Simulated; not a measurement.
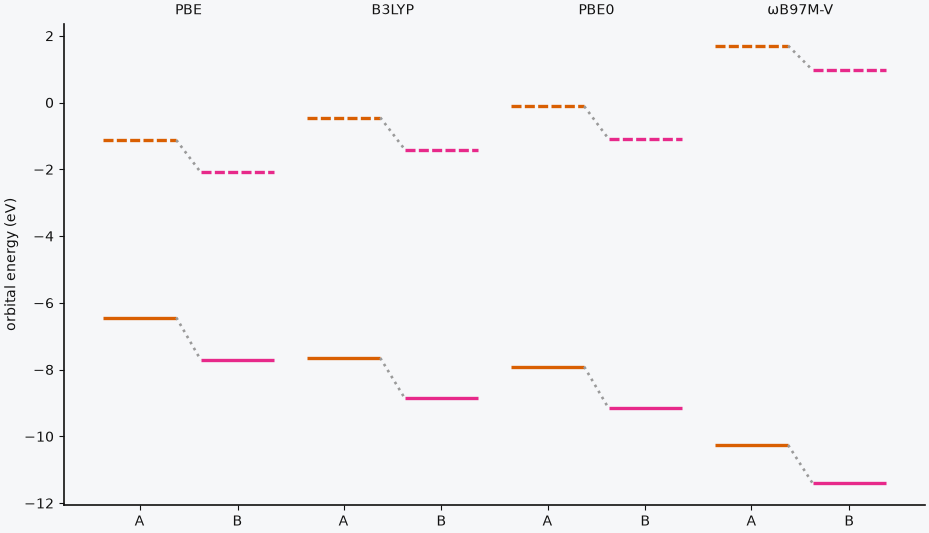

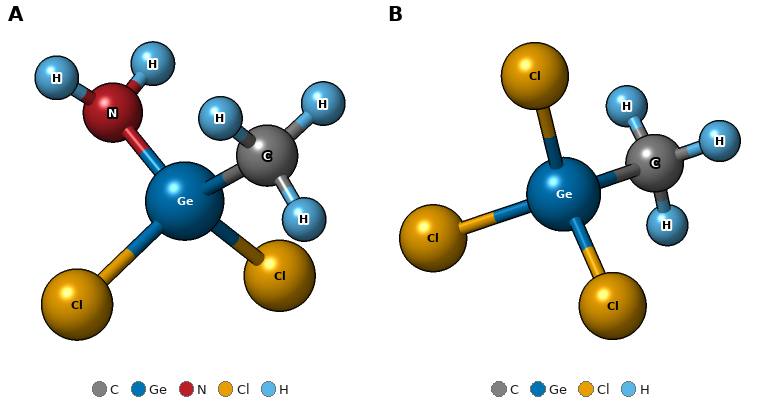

One change: A, CH₅Cl₂GeN (SMILES [CH3][Ge]([NH2])([Cl])[Cl]), becomes B, CH₃Cl₃Ge (SMILES [CH3][Ge]([Cl])([Cl])[Cl]). NH₂ on Ge is replaced by Cl. HOMO (solid) and LUMO (dashed) computed in def2-TZVPP at PBE0-D4/def2-TZVP geometries, both minima by their frequencies, gas phase. Empty levels above zero depend strongly on the basis.

### What does the change do to HOMO and LUMO?

PBE: the HOMO falls by 1.27 eV, the LUMO falls by 0.97 eV, and the separation goes from 5.32 to 5.62 eV. B3LYP: the HOMO falls by 1.21 eV, the LUMO falls by 0.96 eV, and the separation goes from 7.20 to 7.45 eV. PBE0: the HOMO falls by 1.25 eV, the LUMO falls by 0.98 eV, and the separation goes from 7.80 to 8.07 eV. ωB97M-V: the HOMO falls by 1.15 eV, the LUMO falls by 0.73 eV, and the separation goes from 11.96 to 12.38 eV.

### Do the functionals agree on the effect?

They agree on the direction for both levels; the HOMO shift lies between −1.27 and −1.15 eV and the LUMO shift between −0.98 and −0.73 eV, while the separations themselves differ by up to 6.8 eV between functionals.
